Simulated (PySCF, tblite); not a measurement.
**C7H12GeSi: geometry, infrared bands and NMR shifts**

What infrared bands and NMR shifts should C7H12GeSi (`CC#[C][GeH]([C]#CC)[CH2][SiH3]`) show?

The runs use tblite 0.8.0 and PySCF 2.14.0, with density-fitted response routines of our own; the level of theory stands in each step. All values are computed, except where a source is named. Atoms count from 0, in the outputs and in this text.

**1. Starting geometry**

21 atoms, charge 0, multiplicity 1; geometry from: force field or distance geometry start.

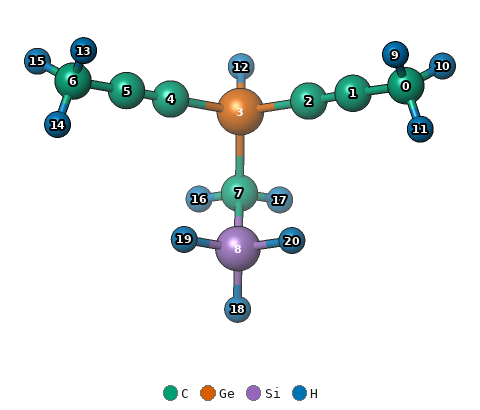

As it starts; carbon teal, germanium orange, silicon purple, hydrogen blue, atoms numbered.

**2. Geometry optimisation with GFN2-xTB**

What the job is given:

```
{"job": {"kind": "relax", "xc": "GFN2-xTB", "basis": "xTB"}, "charge": 0, "multiplicity": 1}
C     -2.090400     3.462400     0.500700
C     -1.319500     2.416600    -0.152300
C     -0.658200     1.540700    -0.668400
Ge     0.353200     0.187500    -1.505100
C     -0.340500    -1.513100    -0.995700
C     -0.782900    -2.588200    -0.687400
C     -1.308300    -3.890800    -0.300200
C      2.219600     0.323700    -0.933000
Si     2.344800     0.128200     0.918700
H     -3.128000     3.090500     0.708800
H     -2.156000     4.346500    -0.169500
H     -1.618900     3.751400     1.458800
H      0.266200     0.339400    -3.025800
H     -2.380300    -3.796200    -0.045300
H     -0.756800    -4.262400     0.588800
H     -1.194300    -4.605100    -1.126600
H      2.806700    -0.476600    -1.425400
H      2.612200     1.304400    -1.234600
H      3.748100     0.241800     1.329500
H      1.818800    -1.181400     1.321300
H      1.555500     1.197800     1.577000
```

Started as:

```sh
$ OMP_NUM_THREADS=1 python probes_run.py task.json out
```

This one command runs all jobs of the session in turn.

The program printed:

```text
step      E/eV     max force
  0    -669.74133    0.996
  1    -669.77645    1.879
  2    -669.79895    0.816
  3    -669.81240    0.233
  4    -669.81485    0.456
  5    -669.81851    0.389
  6    -669.82124    0.192
  7    -669.82421    0.110
  8    -669.82522    0.127
  9    -669.82689    0.087
 10    -669.82774    0.064
 11    -669.82858    0.083
 12    -669.82909    0.063
 13    -669.82943    0.042
 14    -669.82970    0.052
 15    -669.83000    0.070
 16    -669.83031    0.065
 17    -669.83055    0.032
 18    -669.83071    0.032
 19    -669.83086    0.045
 20    -669.83103    0.059
 21    -669.83118    0.044
 22    -669.83127    0.028
 23    -669.83134    0.034
 24    -669.83145    0.039
 25    -669.83163    0.061
 26    -669.83184    0.060
 27    -669.83198    0.033
 28    -669.83206    0.031
 29    -669.83213    0.036
 30    -669.83223    0.037
 31    -669.83233    0.033
 32    -669.83239    0.016
 33    -669.83242    0.009
```

Along the way: (not every step is listed)

| step | energy from step 0 (eV) | largest force (eV/Å) |
| --- | --- | --- |
| 0 | 0.0000 | 0.9958 |
| 1 | -0.0351 | 1.8786 |
| 2 | -0.0576 | 0.8156 |
| 3 | -0.0711 | 0.2332 |
| 4 | -0.0735 | 0.4558 |
| 5 | -0.0772 | 0.3890 |
| 6 | -0.0799 | 0.1924 |
| 7 | -0.0829 | 0.1099 |
| 8 | -0.0839 | 0.1267 |
| 10 | -0.0864 | 0.0641 |
| 12 | -0.0878 | 0.0627 |
| 14 | -0.0884 | 0.0522 |
| 16 | -0.0890 | 0.0653 |
| 18 | -0.0894 | 0.0319 |
| 20 | -0.0897 | 0.0592 |
| 22 | -0.0899 | 0.0277 |
| 24 | -0.0901 | 0.0392 |
| 26 | -0.0905 | 0.0595 |
| 28 | -0.0907 | 0.0306 |
| 29 | -0.0908 | 0.0361 |
| 30 | -0.0909 | 0.0366 |
| 31 | -0.0910 | 0.0329 |
| 32 | -0.0911 | 0.0158 |
| 33 | -0.0911 | 0.0093 |

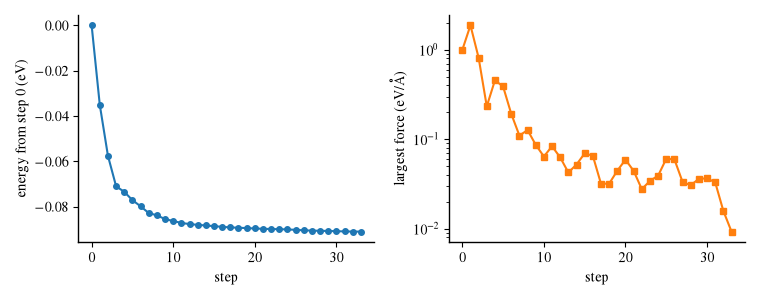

Energy and force, step by step.

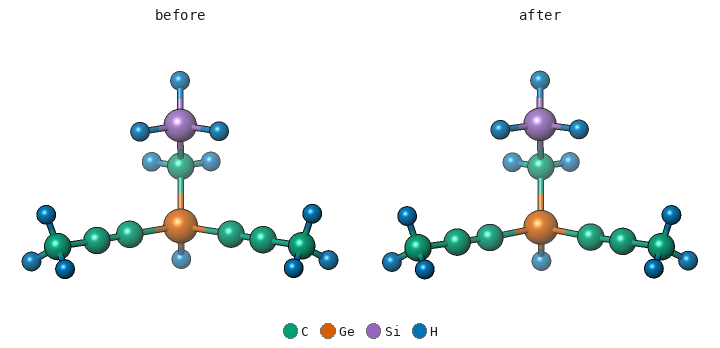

Before and after, at one scale.

Distances of close pairs at the start and the end, largest changes first:

| bond | before (Å) | after (Å) | change (Å) |
| --- | --- | --- | --- |
| C0–H9 | 1.122 | 1.090 | -0.032 |
| C7–Si8 | 1.866 | 1.896 | +0.030 |
| C0–H10 | 1.111 | 1.090 | -0.021 |
| C6–H14 | 1.110 | 1.090 | -0.020 |
| Si8–H20 | 1.483 | 1.465 | -0.019 |
| C7–H16 | 1.108 | 1.090 | -0.018 |
| Ge3–C7 | 1.957 | 1.975 | +0.018 |
| C6–H13 | 1.106 | 1.090 | -0.016 |

The final coordinates are the input of the step that follows.

**3. Infrared spectrum with GFN2-xTB**

What the job is given:

```
{"job": {"kind": "ir", "xc": "GFN2-xTB", "basis": "xTB"}, "charge": 0, "multiplicity": 1}
C     -2.099192     3.451946     0.489072
C     -1.342742     2.407207    -0.166837
C     -0.715390     1.536348    -0.715471
Ge     0.343110     0.182402    -1.522994
C     -0.388675    -1.502807    -1.043818
C     -0.806034    -2.582125    -0.706581
C     -1.311639    -3.876610    -0.303847
C      2.216175     0.317525    -0.912374
Si     2.375137     0.132126     0.967848
H     -3.108462     3.101936     0.705151
H     -2.157955     4.330622    -0.153374
H     -1.612791     3.728425     1.424684
H      0.220070     0.332045    -3.028386
H     -2.367732    -3.800496    -0.045985
H     -0.759743    -4.235225     0.565050
H     -1.196114    -4.592845    -1.117230
H      2.803933    -0.451728    -1.412951
H      2.618698     1.280214    -1.227050
H      3.795039     0.247933     1.320970
H      1.871230    -1.179354     1.381292
H      1.614157     1.189404     1.637103
```

The program printed:

```text
mode    cm-1     km/mol
  1      -8.0      0.00
  2      31.1      0.05
  3      32.8      0.01
  4      36.3      0.40
  5      46.8      0.40
  6      72.6      0.03
  7     116.4      0.51
  8     136.5      1.07
  9     137.6      3.14
 10     195.9      5.47
 11     234.2     20.65
 12     241.4     33.68
 13     309.4      0.40
 14     314.9      1.97
 15     319.0      8.95
 16     331.8      8.33
 17     390.3     27.77
 18     432.5     51.93
 19     482.9      1.11
 20     490.7     15.38
 21     598.9     13.83
 22     661.6     45.14
 23     665.0    372.16
 24     699.0    250.64
 25     765.8     28.26
 26     782.0    207.78
 27     788.1    162.11
 28     799.9    416.06
 29     992.4      0.14
 30    1016.9      2.36
 31    1017.7      7.35
 32    1018.0      7.49
 33    1018.4      4.89
 34    1063.8      0.15
 35    1065.1      0.08
 36    1095.2     50.88
 37    1383.1      1.63
 38    1383.3      1.61
 39    1433.9      1.55
 40    1452.5      3.55
 41    1452.6      7.55
 42    1453.0      3.44
 43    1453.2      8.01
 44    1867.8    532.54
 45    2226.1    398.94
 46    2250.0    368.95
 47    2250.8    164.93
 48    2306.4    231.93
 49    2312.3     78.04
 50    2965.0     46.65
 51    2973.3     25.62
 52    2999.6     18.80
 53    3000.7     22.63
 54    3001.4     20.87
 55    3002.6     20.10
 56    3007.9     31.68
 57    3009.2     28.10
```

The strongest bands and the atoms that carry them (share of the mass-weighted mode):

| cm⁻¹ | km/mol | atoms |
| --- | --- | --- |
| 665 | 372.2 | H12 57 %, C7 19 % |
| 699 | 250.6 | C7 25 %, H16 19 %, H17 19 %, H12 18 % |
| 782 | 207.8 | H18 56 %, H20 19 %, H19 19 % |
| 800 | 416.1 | H18 25 %, Si8 22 %, H20 17 %, H19 17 % |
| 1868 | 532.5 | H12 99 % |
| 2226 | 398.9 | H18 97 % |
| 2250 | 368.9 | H20 54 %, H19 41 % |
| 2306 | 231.9 | C1 29 %, C5 25 %, C2 24 %, C4 20 % |

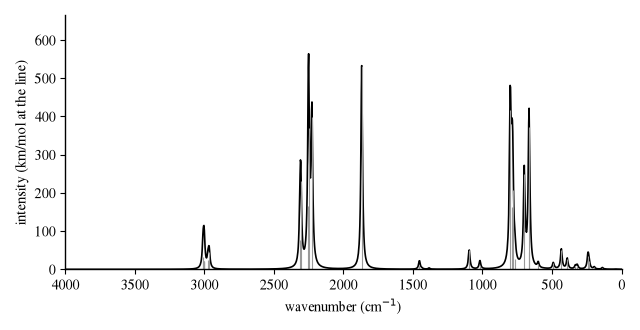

The infrared spectrum from these modes, unscaled. Lines are broadened to a width of 14 cm⁻¹ (Lorentzian).

**4. Shielding tensors: PBE0/pcSseg-1**

Same as in step 3 but for these lines:

```diff
@@ -1,2 +1,2 @@
-{"job": {"kind": "ir", "xc": "GFN2-xTB", "basis": "xTB"}, "charge": 0, "multiplicity": 1}
+{"job": {"kind": "nmr", "xc": "PBE0", "basis": "pcSseg-1"}, "charge": 0, "multiplicity": 1}
 C     -2.099192     3.451946     0.489072
```

Method: GIAO PBE0/pcSseg-1 NMR shielding, non-relativistic, gas phase.

The program printed:

```text
coarse grid: 79752 points
cycle   1  E = -2639.2398543534  dE =  1.737e-01  |g| = 1.039e+00  |ddm| = 5.016e+00
cycle   2  E = -2639.2064191944  dE =  3.344e-02  |g| = 1.090e+00  |ddm| = 1.780e+00
cycle   3  E = -2639.3631431321  dE = -1.567e-01  |g| = 1.375e-01  |ddm| = 1.043e+00
cycle   4  E = -2639.3636494151  dE = -5.063e-04  |g| = 1.219e-01  |ddm| = 1.758e-01
cycle   5  E = -2639.3672844238  dE = -3.635e-03  |g| = 1.621e-02  |ddm| = 9.437e-02
cycle   6  E = -2639.3673454619  dE = -6.104e-05  |g| = 3.595e-03  |ddm| = 1.839e-02
cycle   7  E = -2639.3673484887  dE = -3.027e-06  |g| = 1.347e-03  |ddm| = 4.687e-03
final grid: 167888 points
cycle   8  E = -2639.3673175566  dE =  2.937e-07  |g| = 1.725e-03  |ddm| = 3.691e-03
cycle   9  E = -2639.3673168275  dE =  7.290e-07  |g| = 2.378e-03  |ddm| = 3.733e-03
cycle  10  E = -2639.3673183302  dE = -1.503e-06  |g| = 1.225e-04  |ddm| = 2.204e-03
cycle  11  E = -2639.3673183329  dE = -2.783e-09  |g| = 4.423e-05  |ddm| = 1.283e-04
cycle  12  E = -2639.3673183334  dE = -4.939e-10  |g| = 6.439e-06  |ddm| = 3.630e-05
converged SCF energy = -2639.3673183334

GIAO shielding tensors (ppm)
atom      isotropic    diamagn.    paramagn.     s11        s22        s33       span
  0 C      180.952     252.876     -71.924    172.421    172.618    197.816     25.395
  1 C       74.582     275.516    -200.934    -23.027    -19.084    265.857    288.883
  2 C      104.015     270.670    -166.655     16.996     22.264    272.786    255.790
  3 Ge    1482.624    2756.775   -1274.151   1427.294   1460.425   1560.153    132.859
  4 C      104.027     270.639    -166.612     17.008     22.274    272.800    255.793
  5 C       74.587     275.552    -200.965    -23.013    -19.081    265.855    288.869
  6 C      180.982     252.871     -71.889    172.442    172.650    197.855     25.413
  7 C      192.696     256.310     -63.614    178.131    199.331    200.625     22.494
  8 Si     424.630     881.208    -456.578    404.233    405.138    464.519     60.287
  9 H       29.646      29.802      -0.156     24.394     28.026     36.518     12.124
 10 H       29.706      25.647       4.060     24.491     27.787     36.841     12.350
 11 H       29.648      31.141      -1.493     24.276     28.497     36.171     11.895
 12 H       26.664      27.966      -1.303     20.316     20.878     38.797     18.481
 13 H       29.648      29.818      -0.170     24.394     28.028     36.522     12.129
 14 H       29.653      31.127      -1.475     24.280     28.498     36.179     11.899
 15 H       29.712      25.588       4.125     24.498     27.791     36.848     12.351
 16 H       31.688      30.847       0.841     26.347     28.489     40.228     13.881
 17 H       31.687      30.890       0.797     26.341     28.487     40.232     13.891
 18 H       27.610      29.466      -1.855     23.836     24.917     34.077     10.241
 19 H       27.582      32.090      -4.509     23.354     27.362     32.030      8.676
 20 H       27.581      32.099      -4.518     23.350     27.368     32.026      8.675
```

It took 2.5 min on 1 thread of Intel Xeon at 2.50GHz, shared host; peak memory 1.1 GiB.

Shifts follow as δ = σ(reference) − σ, with reference shieldings (ppm) from runs at the same level and on the same kind of geometry: ¹H TMS 31.72, ¹³C TMS 186.9, ²⁹Si TMS 349.2, ⁷³Ge GeMe4 1331. The references are single molecules in the gas phase. Atoms listed in one row are averaged.

| atoms | environment | σ (ppm) | δ (ppm) |
| --- | --- | --- | --- |
| C1, C5 | alkyne carbon | 74.6 | 112.3 |
| C2, C4 | alkyne carbon | 104.0 | 82.9 |
| C0, C6 | propargylic methyl carbon | 181.0 | 6.0 |
| C7 | sp3 CH2 bonded to Ge and Si | 192.7 | -5.8 |
| H12 | hydrogen on a germanium bonded to 3 C | 26.66 | 5.05 |
| H18, H19, H20 | hydrogen on a silicon bonded to C | 27.59 | 4.13 |
| H9, H10, H11, H13, H14, H15 | hydrogen on a propargylic methyl carbon | 29.67 | 2.05 |
| H16, H17 | hydrogen on an sp3 CH2 bonded to Ge and Si | 31.69 | 0.03 |
| Ge3 | germanium bonded to 3 C, H | 1483 | -152 |
| Si8 | silicon bonded to C, 3 H | 424.6 | -75.5 |

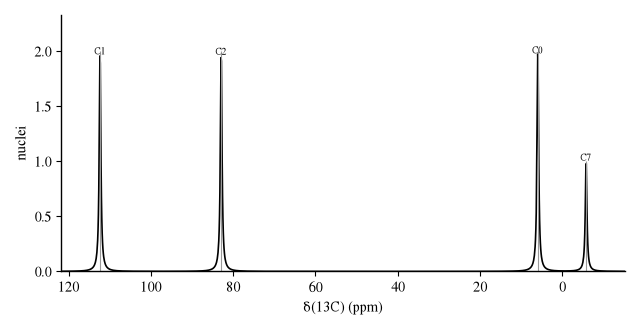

¹³C lines at the computed shifts, without couplings. Lines are broadened to a width of 0.47 ppm (Lorentzian).

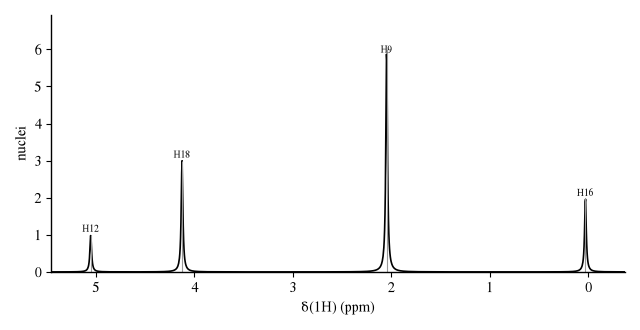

¹H lines at the computed shifts, without couplings. Lines are broadened to a width of 0.02 ppm (Lorentzian).

The run also stored atomic charges by several schemes (e):

| atoms | Mulliken | IAO | Hirshfeld | ESP fit |
| --- | --- | --- | --- | --- |
| C0, C6 | -0.16 | -0.44 | -0.09 | -0.56 |
| C1, C5 | -0.29 | 0.00 | -0.03 | 0.27 |
| C2, C4 | -0.36 | -0.35 | -0.18 | -0.50 |
| Ge3 | 0.85 | 0.84 | 0.40 | 0.67 |
| C7 | -0.77 | -0.79 | -0.23 | -0.57 |
| Si8 | 0.50 | 0.61 | 0.30 | 0.49 |

Hirshfeld charges:

C0 -0.09; C1 -0.03; C2 -0.18; Ge3 0.40; C4 -0.18; C5 -0.03; C6 -0.09; C7 -0.23; Si8 0.30; H9 0.06; H10 0.06; H11 0.06; H12 -0.07; H13 0.06; H14 0.06; H15 0.06; H16 0.04; H17 0.04; H18 -0.08; H19 -0.08; H20 -0.08

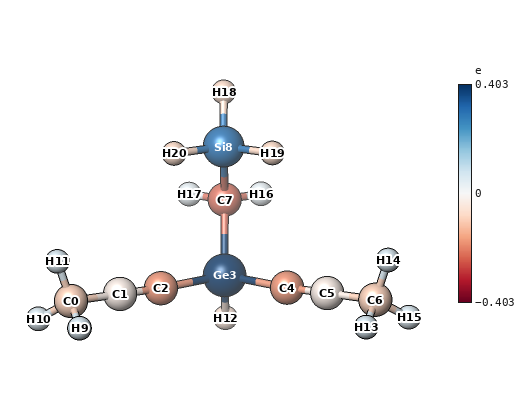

Hirshfeld charges, as colours on the atoms.

Mayer bond orders: C0–C1 1.17, C1–C2 2.79, C2–Ge3 0.83, Ge3–C4 0.83, C4–C5 2.78, C5–C6 1.17, Ge3–C7 1.00, C7–Si8 0.89.

**5. Summary of results**

```
                                                               quantity                       value
                              strongest single infrared mode (GFN2-xTB)       1868 cm⁻¹, 533 km/mol
                                           zero-point energy (GFN2-xTB)               93.8 kcal/mol
¹³C shifts against TMS (PBE0/pcSseg-1, means over atoms taken as alike)  112.3, 82.9, 6.0, -5.8 ppm
 ¹H shifts against TMS (PBE0/pcSseg-1, means over atoms taken as alike)  5.05, 4.13, 2.05, 0.03 ppm
                              ⁷³Ge shifts against GeMe4 (PBE0/pcSseg-1)                    -152 ppm
                                ²⁹Si shifts against TMS (PBE0/pcSseg-1)                   -75.5 ppm
```

Over 33 steps the energy fell by 0.091 eV; of the close pairs, C0–H9 changed most, 1.122 to 1.090 Å. The lowest mode is slightly imaginary (8i cm⁻¹), a soft motion within the noise of the Hessian, so the minimum is not strictly shown. The strongest single mode, at 1868 cm⁻¹, moves mainly H12. GFN2-xTB is a fitted tight-binding method: band positions and strengths are rough. Its intensities can rank the bands wrongly. At PBE0/pcSseg-1: The largest span, 289 ppm, is at C1, C5, where the paramagnetic term is -201 ppm. Spin-orbit coupling is left out, which matters for shieldings and couplings at and beside the heavy atoms.
